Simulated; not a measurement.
# C₂H₅AlClNO: single-point calculation

- system: C₂H₅AlClNO
- method: RKS BHLYP-d3bjatm/pcseg-2

The geometry comes from this level: PBE0-D4/def2-TZVP.

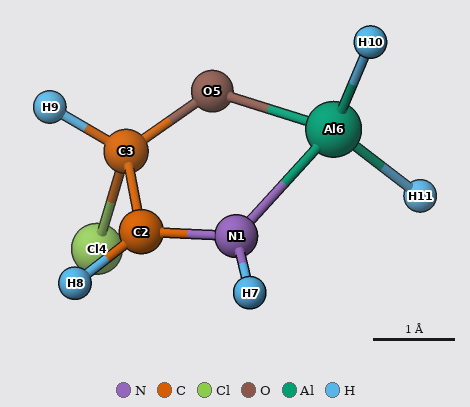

**Figure 1.** The input geometry (ball-and-stick view, seen at a tilt; atoms are numbered from 1 in the order of the input). Sticks mark near contacts.

## Input
```yaml
crystal:
  periodic: [false, false, false]
  atoms:
    - {symbol: N, position_ang: [1.052788, -0.117464, 0.558558]}
    - {symbol: C, position_ang: [-0.004627, -0.752923, 0.861274]}
    - {symbol: C, position_ang: [-1.230235, -0.357199, 0.092147]}
    - {symbol: Cl, position_ang: [-1.507146, -1.966722, -0.841871]}
    - {symbol: O, position_ang: [-1.020267, 0.686534, -0.680117]}
    - {symbol: Al, position_ang: [0.680838, 1.243972, -0.866419]}
    - {symbol: H, position_ang: [1.905141, -0.402189, 1.025278]}
    - {symbol: H, position_ang: [-0.044070, -1.554432, 1.596015]}
    - {symbol: H, position_ang: [-2.129557, -0.301758, 0.712604]}
    - {symbol: H, position_ang: [0.928667, 2.688548, -0.253016]}
    - {symbol: H, position_ang: [1.433668, 0.776632, -2.183852]}
basis:
  gaussian: {orbitals: pcseg-2}
hamiltonian: {xc: {name: BHLYP}, dispersion: d3bjatm}
kpoints: {mp_grid: {grid: [2, 2, 2]}}
output: {forces: true}
```

Launch command:
```bash
dft run in.yaml --threads 4 --pin off --events-out ev --progress --plain --max-ram 10444MiB
```

## What the program printed
```
Error: invalid value for `basis.gaussian`: such a run doesn't read kpoints; remove what it names
```

## What the run reported

```tsv
quantity	value
outcome	refused by the program
hardware	4 threads of Arm Neoverse V1, 23 GiB of memory available, shared host
```

## Diagnosis

The input was spoiled on purpose: key. The program refused the input: “invalid value for `basis.gaussian`: such a run doesn't read kpoints; remove what it names”

Cost: the run behind this (11 atoms in its input) lasted 0.05 s of wall time on 4 threads of Arm Neoverse V1. The machine was shared, so the time is rough. The program was a development build.
